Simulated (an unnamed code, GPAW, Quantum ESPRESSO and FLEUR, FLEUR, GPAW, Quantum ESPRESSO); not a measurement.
# Gd (Gadolinium): one magnetic problem, 4 codes

The same cells, starting moments, k meshes and smearing of Gd (Gadolinium) go to the unnamed code, GPAW, Quantum ESPRESSO and FLEUR. The programs differ in their basis and their treatment of the core, and in the orbitals that the U acts on. How much does that matter?

Program: unnamed code, GPAW, Quantum ESPRESSO and FLEUR. Level of theory: PBE with U = 6 eV on Gd, collinear spins, no spin–orbit coupling, Fermi–Dirac smearing of 0.05 eV. Results are calculated unless marked as measured.

## (1) The structure

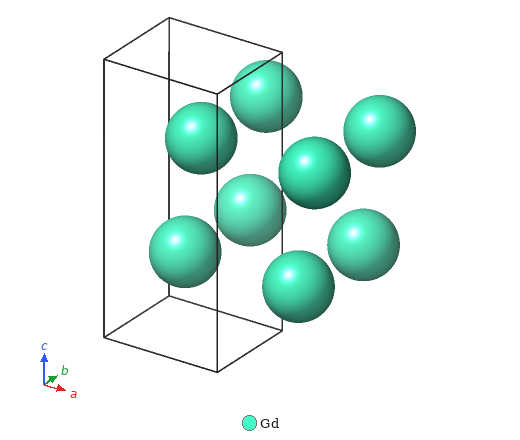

Start, viewed slightly off an axis; gadolinium teal. 2×2×1 cells are drawn.

## (2) the unnamed code (plane waves, PAW)

Plane waves with its own PAW files (soft_1, U on ortho-atomic projectors), which freeze the core. Its search for a lower state at the end was switched off for all its runs here.

input.yaml reads:

```yaml
crystal:
  lattice:
    - [3.636, 0.0, 0.0]
    - [-1.818, 3.1488683682, 0.0]
    - [0.0, 0.0, 5.7826]
  atoms:
    - { symbol: Gd, position: [0.3333333333, 0.6666666667, 0.25], spin: 7.0 }
    - { symbol: Gd, position: [0.6666666667, 0.3333333333, 0.75], spin: 7.0 }
magnetization:
  spin_polarized: true
kpoints:
  mp_grid: { grid: [10, 10, 6] }
hamiltonian:
  xc: pbe
  hubbard:
    sites: [{ species: Gd, l: f, u_eff: 6.0 }]
    projectors: ortho-atomic
  pseudopotentials: { kind: paw, paw: { folder: soft_1 } }
scf:
  occupations: { method: fermi_dirac, width: 0.05 }
  lower_state_search: "off"
checkpoint:
  write: ground.run
  compress: false
  write_wavefunctions: false
  write_every: 100000
output:
  write_density: true
  write_potential: true
  elf: true
  volumetric_format: npy
```

Run with:

```bash
$ dft run input.yaml --threads 4 --pin off --max-ram 8192MiB --backend cpu --events-out ev --progress --plain --runs-dir out
```

Numbers of over 12 decimals in the logs are rounded to 6 here.

The program printed:

```text
Engine: dft, x86_64-unknown-linux-gnu
Pseudopotentials: kind: paw
Pseudopotential: Gd, paw, valence charge 18, recommended cutoff 420 eV (normal), soft_1/Gd.paw
Functional definition: PBE
  parameter kappa = 0.804
  parameter beta = 0.066725
  exchange = pbe_x(kappa = kappa, mu = beta*pi^2/3)
  correlation = pbe_c(beta = beta)
Crystal: 2 atoms, lattice volume = 66.207 Å³
Basis set: ecut = 420 eV, 1291 PW (Γ)
Bands: 30, of which v1, the nominal top of the filled ones, is band 18 counted from 1 (17 counted from 0)
Symmetry: 24 space group operations
Space group: P63/mmc (ITA 194), of the structure as read, at distance tolerance 4.0e-5 Å
Magnetic group: BNS 194.263 (UNI 1493), of the structure as read, at distance tolerance 4.0e-5 Å
k-points: 56 of 600
Non-local potential: Gd, projectors of the file, l = 0: 3, l = 1: 2, l = 2: 2, l = 3: 3
PAW form: soft (Blöchl's): semilocal exchange-correlation on the pseudo side does not see the compensation charge
PAW one-centre angular grid: Gd, 590 points (default); XC on 64 Gauss nodes
Initial density: superposition of atomic densities (chi_scale 0.1, normalization cell)
Starting moments: Σ|m| = 14 μB on 2 of 2 sites
Initial wavefunctions: pseudopotential atomic-orbital guess
Functional: x = pbe(κ = 0.804, μ = 0.219515), c = pbe(β = 0.066725)
SCF iter   1: F=—  HF=-18660.387136 eV  |F-HF|=—  |Δ(HF+E_count)|=         —  Δρ=2.96e-1 (↑2.22e-1 ↓2.96e-1)  dr2=3.15e0  dr2_m=4.07e1  M=16.205 μB ∫|m|=16.205 μB  β_m=1.00  ethr=3.10e-3  ⟨swp⟩=5.5  Hψ=11920  notcnv=0
[...]
SCF converged after 12 iterations
Magnetization: 15.5497 μB (25.7749 up, 10.2251 down)
Absolute magnetization: 15.5497 μB (∫|ρ↑−ρ↓|, with the PAW one-centre terms)
Spin contamination: 0.0141 ħ² per cell (⟨S²⟩ above its minimum at these occupations)
Per-site moments (μB) at R_I (Å): [(7.472530, 1.473869), (7.472530, 1.473869)]
Free energy (F): -18665.172196 eV
Harris-Foulkes:  -18665.172196 eV  (|F-HF|=2.88e-8)
Internal energy: -18665.159538 eV  (E = F + TS)
E sigma→0 (E₀):  -18665.165867 eV
Entropy (-TS):   -0.012658 eV (-6.329 meV/atom)
Fermi energy:    12.161512 eV
--- Per-component energies (eV) ---
  E_band       = -123.397886
  E_kinetic    = 714.784401
  E_local      = -4449.020357  (includes V_loc(G=0)·N_el)
  E_nonlocal   = 893.474375
  E_hartree    = 1817.554260
  E_xc         = -432.870353
  E_vxc        = -434.605006  (∫ρ·V_xc dr)
  E_hubbard    = 0.077559  (on-site DFT+U / exact-exchange correction)
  E_vhub       = -41.836367  (the Hubbard potential's part of the band-sum identity)
  E_paw        = -13013.030135  (= ΣΔE_a)
  E_vpaw       = -441.307819  (= ΣTr[D̂ρ^β])
  E_aug_tail   = 0.000001  (compensation charges beyond the density's cutoff)
  E_ewald      = -4196.129290
  E_smearing   = -0.012658  (= −TS)
  E_closure    = 0.000000  (closes the sum)
  Σ components = -18665.172196   (vs F -18665.172196, Δ=0.00e0)
--- Band table (eV; the first three rows and the last of 112) ---
  k-point 0 ↑: bands = [... 14 lower, 3.8097, 3.8247, 3.8247, 3.8285, 3.8653, 3.8653, 3.8900, 3.8950, ... 8 higher]
  k-point 1 ↑: bands = [... 14 lower, 3.8132, 3.8263, 3.8305, 3.8305, 3.8724, 3.8724, 3.8904, 3.8947, ... 8 higher]
  k-point 2 ↑: bands = [... 14 lower, 3.7949, 3.8182, 3.8543, 3.8543, 3.8782, 3.8782, 3.8913, 3.8938, ... 8 higher]
  k-point 55 ↓: bands = [... 14 lower, 14.7930, 14.7930, 15.0454, 15.0454, 15.1293, 15.1293, 15.1976, 15.1976, ... 8 higher]
Occupation matrices written to <dir>
```

It took 8.7 s on 4 threads of Intel Xeon Platinum 8259CL at 2.50GHz (Skylake/Cascade Lake), shared host; peak memory 0.54 GiB; 20 s of CPU time.

The column dr2 measures how far the density is from self-consistency, as an energy; F and HF (Harris–Foulkes) agree once it is small.

Site moment by atom:

```csv
atom,site moment (μB)
Gd1,7.47
Gd2,7.47
```

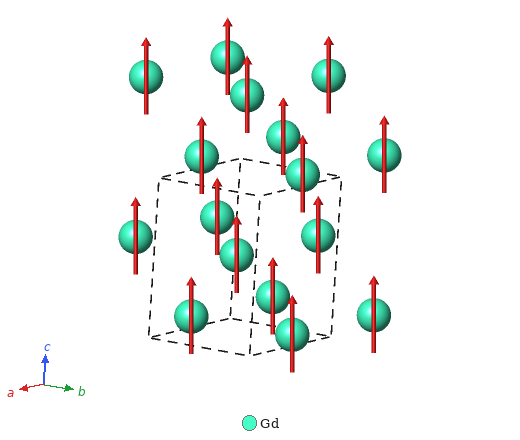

Site moment as arrows, the longest 7.47 μB. Up and down stand for the sign. Arrows give size and sign along the axis of quantisation, drawn up and down the page. 2×2×2 cells are drawn.

The run ends ferromagnetic, with a net moment of 15.5 μB a cell.

## (3) GPAW: the parallel start

Plane waves with the program's own PAW setups, which fix its choice of frozen core and projectors.

order1.py reads:

```python
import json
import numpy as np
from ase import Atoms
from ase.parallel import paropen, parprint
from gpaw import GPAW

atoms = Atoms(['Gd', 'Gd'],
    cell=[[3.636, 0.0, 0.0],
         [-1.818, 3.14886837, 0.0],
         [0.0, 0.0, 5.7826]],
    scaled_positions=[[0.33333333, 0.66666667, 0.25],
         [0.66666667, 0.33333333, 0.75]],
    pbc=True,
    magmoms=[7.0, 7.0])
atoms.calc = GPAW(mode={'name': 'pw', 'ecut': 700},
    xc='PBE',
    kpts={'size': (10, 10, 6), 'gamma': True},
    occupations={'name': 'fermi-dirac', 'width': 0.05},
    convergence={'density': 1e-05, 'energy': 1e-05},
    maxiter=200,
    setups={'Gd': ':f,6.0'},
    symmetry={'tolerance': 1e-4},
    txt='order1.txt')
e = atoms.get_potential_energy(force_consistent=True)
res = {'free_energy': e, 'energy_sigma0': atoms.get_potential_energy(), 'fermi_energy': atoms.calc.get_fermi_level()}
res['moments'] = atoms.get_magnetic_moments().tolist()
res['total'] = atoms.get_magnetic_moment()
parprint('site moments (muB):', np.round(res['moments'], 3))
parprint(f"total moment: {res['total']:.3f} muB")
parprint(f'free energy: {e:.6f} eV')
atoms.calc.write('order1.gpw')
with paropen('results.json', 'w') as f:
    json.dump(res, f)
```

Run with:

```bash
$ OMP_NUM_THREADS=1 mpirun -n 4 gpaw python order1.py > order1.log
```

The program printed:

```text
site moments (muB): [7.131 7.131]
total moment: 15.527 muB
free energy: -27.399380 eV

--- order1.txt ---
Input parameters:
  mode=PW(ecut=700),
  convergence={'density': 1e-05, 'energy': 1e-05},
  kpts=MonkhorstPack(size=(10, 10, 6), gamma=True),
  maxiter=200,
  occupations=Occupations(name='fermi-dirac', width=0.05),
  setups={'Gd': ':f,6.0'},
  symmetry=Symmetry(tolerance=0.0001),
  xc=XC(name='PBE')

Diagonalizing LCAO Hamiltonian
Converting LCAO to pw mode

           Gd

        Gd

Atoms  # Å, Bohr magnetons
|   | symbol |         x |        y |        z |    initial magnetic moments |
|---|--------|-----------|----------|----------|-----------------------------|
| 0 |     Gd | -0.000000 | 2.099246 | 1.445650 | ( 0.0000,  0.0000,  7.0000) |
| 1 |     Gd |  1.818000 | 1.049623 | 4.336950 | ( 0.0000,  0.0000,  7.0000) |

Number of symmetries: 12

BZ-sampling:
  Number of BZ points: 600
  Number of IBZ points: 72

  Monkhorst-Pack size: [10, 10, 6]
  Monkhorst-Pack shift: [0.05, 0.05, 0.083333]

Plane wave coefficients: 2805
Cutoff: 700.0 eV

Spin-components: 2 (collinear spins)
Bands:           34
Projectors:      16
Spin-degeneracy: 1
Datatype:        complex128

Parallelization:
  kpt:    4
  domain: 1
  band:   1

Density:
  Valence electrons: 36.0
  Components: 2
  Grid points: [24 24 36]
  Charge: 0.0  # |e|

Potential:
  Grid points: [24 24 36]

[... setups left out ...]
Reference energy: -613403.147850  # eV

convergence criteria:
- Maximum integral of absolute [dens]ity change: 1e-05 electrons / valence electron
- Maximum [total energy] change in last 3 cyles: 1e-05 eV / valence electron
[...]
|iter:  12|  -27.393075c| -6.93 | -4.31 | +15.5266|
|iter:  13|  -27.393073c| -7.05 | -4.64 | +15.5266|
|iter:  14|  -27.393073c| -8.32c| -5.25c| +15.5265|

Converged in 14 steps
Energy contributions relative to reference atoms: (reference = -613403.147850)

Energy contributions:
  Kinetic:          75.070270
  Coulomb:         -65.247883
  Zero:             -0.993675
  External:          0.000000
  Xc:              -36.215478
  Entropy:          -0.012615
  Spinorbit:         0.000000
  ----------------------------
  Free energy:     -27.399380
  Extrapolated:    -27.393073

dipole moment: (-0.000000, -0.000000, -0.000001)  # |e|*Ang

Total magnetic moment: (0.000000, 0.000000, 15.526511)

Local magnetic moments
|        x |        y |        z |
|----------|----------|----------|
| 0.000000 | 0.000000 | 7.131001 |  # Gd   0
| 0.000000 | 0.000000 | 7.131001 |  # Gd   1

Fermi level: 8.758
Eigenvalues  # (at kpt = [0.000, 0.000, 0.000])
| band index |      eig [eV] | occ [0-1] |      eig [eV] | occ [0-1] |
|------------|---------------|-----------|---------------|-----------|
|          0 |       -36.751 |     1.000 |       -33.485 |     1.000 |
|        ... |               |           |               |           |
|          9 |         0.829 |     1.000 |         7.269 |     1.000 |
|         10 |         0.837 |     1.000 |        10.534 |     0.000 |
|         11 |         0.868 |     1.000 |        10.995 |     0.000 |
|         12 |         0.868 |     1.000 |        10.995 |     0.000 |
[...]
|         22 |         3.597 |     1.000 |        12.062 |     0.000 |
|         23 |         6.167 |     1.000 |        12.401 |     0.000 |
|         24 |         9.688 |     0.000 |        12.414 |     0.000 |
|        ... |               |           |               |           |
|         33 |        13.327 |     0.000 |        14.714 |     0.000 |

No gap
No difference between direct/indirect transitions
```

The run ends ferromagnetic, with a net moment of 15.5 μB a cell, -0.023 μB from the unnamed code.

## (4) Quantum ESPRESSO (plane waves, pseudopotentials)

Plane waves with published pseudopotentials, named in the input.

pw.in reads:

```
&CONTROL
  calculation = 'scf'
  prefix = 'pwscf'
  outdir = './tmp'
  pseudo_dir = './pseudo'
  disk_io = 'nowf'
/
&SYSTEM
  ibrav = 0
  celldm(1) = 8
  nat = 2
  ntyp = 1
  ecutwfc = 50
  ecutrho = 400
  nbnd = 32
  occupations = 'smearing'
  smearing = 'fd'
  degauss = 0.00367493
  nspin = 2
  starting_magnetization(1) = 0.3889
/
&ELECTRONS
  conv_thr = 4d-09
  electron_maxstep = 150
  mixing_beta = 0.3
/
ATOMIC_SPECIES
Gd    157.2500 Gd.paw.z_18.atompaw.wentzcovitch.v1.2.upf
CELL_PARAMETERS alat
   0.8588805236424    0.0000000000000    0.0000000000000
  -0.4294402618212    0.7438123522994    0.0000000000000
   0.0000000000000    0.0000000000000    1.3659412860326
ATOMIC_POSITIONS crystal
Gd      0.3333333333    0.6666666667    0.2500000000
Gd      0.6666666667    0.3333333333    0.7500000000
K_POINTS automatic
10 10 6 0 0 0
HUBBARD {atomic}
U Gd-4f 6.0000
```

Run with:

```bash
$ OMP_NUM_THREADS=1 mpirun -n 8 pw.x -nk 8 -in pw.in > pw.out
```

The program printed:

```text
Program PWSCF v.7.5 starts
     [... lines left out ...]
     number of atoms/cell      =            2
     [... lines left out ...]
     number of electrons       =        36.00
     number of Kohn-Sham states=           32
     kinetic-energy cutoff     =      50.0000  Ry
     charge density cutoff     =     400.0000  Ry
     scf convergence threshold =      4.0E-09
     [... lines left out ...]
     24 Sym. Ops., with inversion, found (12 have fractional translation)
     [... lines left out ...]
     number of k points=    56  Fermi-Dirac smearing, width (Ry)=  0.0037
     [... lines left out ...]
     iteration # 12     ecut=    50.00 Ry     beta= 0.30
     [... lines left out ...]
     Magnetic moment per site  (integrated on atomic sphere of radius R)
     atom   1 (R=0.348)  charge= 16.4893  magn=  7.4716
     atom   2 (R=0.348)  charge= 16.4893  magn=  7.4716
     [... lines left out ...]
     Tr[ns(  1)] (up, down, total) =   7.01099  0.00563  7.01662
     [... lines left out ...]
     Tr[ns(  2)] (up, down, total) =   7.01099  0.00563  7.01662
     [... lines left out ...]
     the Fermi energy is    12.3122 ev
!    total energy              =   -1367.99413876 Ry
     [... lines left out ...]
     estimated scf accuracy    <          1.7E-09 Ry
     smearing contrib. (-TS)   =      -0.00092836 Ry
     [... lines left out ...]
     total magnetization       =    15.54 Bohr mag/cell
     absolute magnetization    =    15.54 Bohr mag/cell
     convergence has been achieved in  12 iterations
   JOB DONE.
```

The run ends ferromagnetic, with a net moment of 15.5 μB a cell, -0.007 μB from the unnamed code.

(Part 1 of 2 ends here.)

[Logs and program files are shortened in this print: banners, set-up blocks, solver, clock and traceback lines can be left out without a mark of their own.]

[Logs are printed without paths, hosts, clocks, repeated set-up lines and the standing remarks that a program may print on its own settings, such as how far it seeks lower states.]

[Hosts, paths, dates, database ids (printed as entryN), source tags and the programs' standing remarks are cut or masked in the printed files.]

[Where a cell is said to come from a database of computed structures, the database is the Materials Project.]
